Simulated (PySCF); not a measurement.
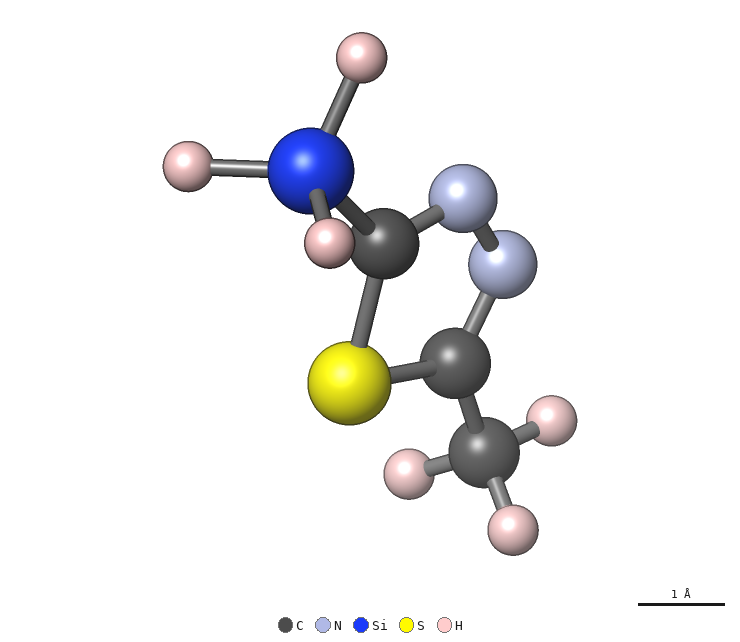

Rendered structure (ball-and-stick style). Every bond is drawn as one stick, whatever its order.

The geometry was computed by an optimisation with GFN2-xTB. No frequency run is at hand to confirm it as a minimum.

Identify the structure.

Formula C3H6N2SSi. As SMILES it reads `Cc1nnc([SiH3])s1`. Independent rings (smallest set): 1 of 5 members, 1 of them aromatic. Among its groups: Si–H bond. The point group is Cs. Coordination: 1 C tetrahedral; 2 C trigonal planar; 2 N bent; 1 Si tetrahedral; 1 S bent.

The parts below concern this one geometry. Atoms keep their numbers from picture to picture.

**Dipole moment**

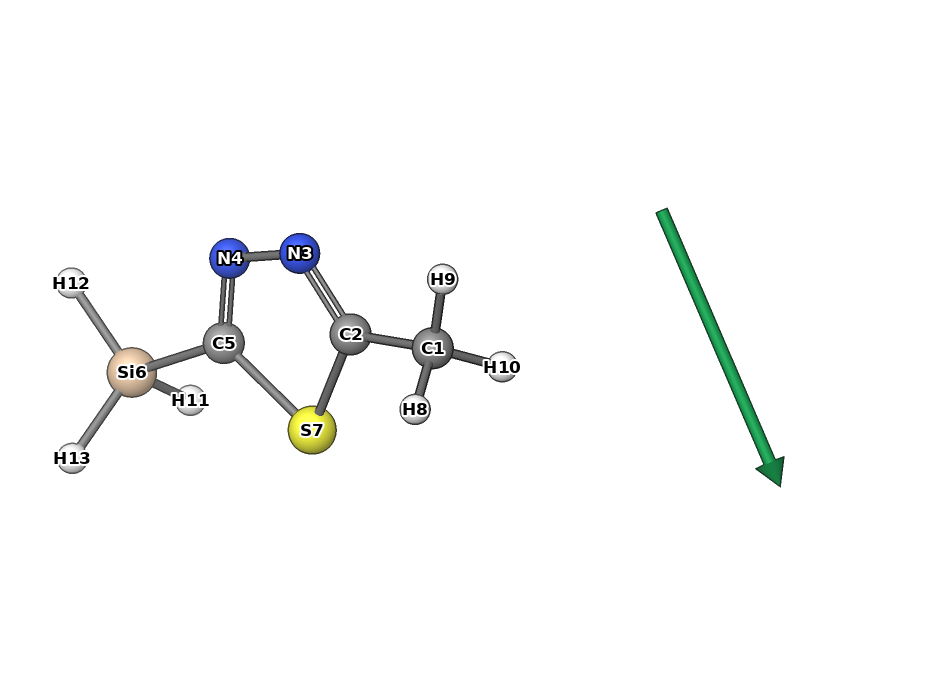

The arrow beside the molecule shows the direction of the dipole moment, from the negative to the positive end (its length means nothing). No frequency run is at hand to confirm it as a minimum. Method: B3LYP/def2-SVPD, gas phase (PySCF 2.14.0).

How large is the dipole moment?

2.87 D; it points from the side of H12 to the side of H8, H10 (the outermost atoms at the two ends).

**Excitation**

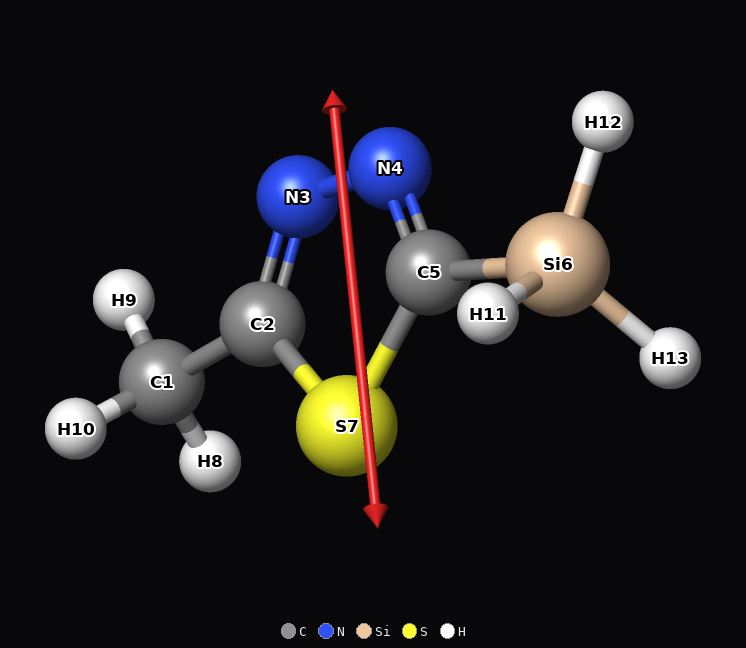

The double arrow shows the direction of the transition dipole to excited singlet state 7 (its length means nothing). No frequency run is at hand to confirm it as a minimum. Properties computed with TDDFT B3LYP/def2-SVPD, vertical, gas phase, core orbitals frozen in the response (PySCF 2.14.0).

Give its energy, strength and character.

6.33 eV (196 nm), oscillator strength 0.056, of mixed character, with the largest part HOMO → LUMO+1 (weight 0.39); transition dipole 1.53 D.

**Polarisability**

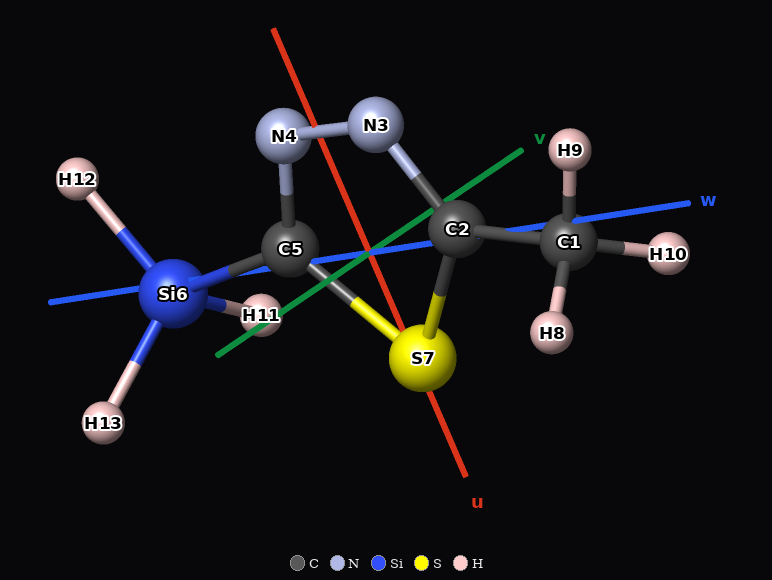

The lines u, v and w are the principal axes of the static dipole polarisability. No frequency run is at hand to confirm it as a minimum. Computed with B3LYP/def2-SVPD (PySCF 2.14.0).

Along which axis is the molecule most polarisable, and along which least?

Most along w (nearly parallel to the N3–N4 bond), least along v.

Give the three principal values.

u 91.8, v 66.1, w 126.2 bohr³; mean 94.7, anisotropy 52.2 bohr³.

The geometry is semi-empirical. Around Si such bond lengths and angles can be off by a tenth of an ångström or more and by several degrees, and values that hang on the shape move with them.

Cost: the TDDFT B3LYP/def2-SVPD run behind this (13 atoms in its input) took 75 s on one thread (processor not recorded).
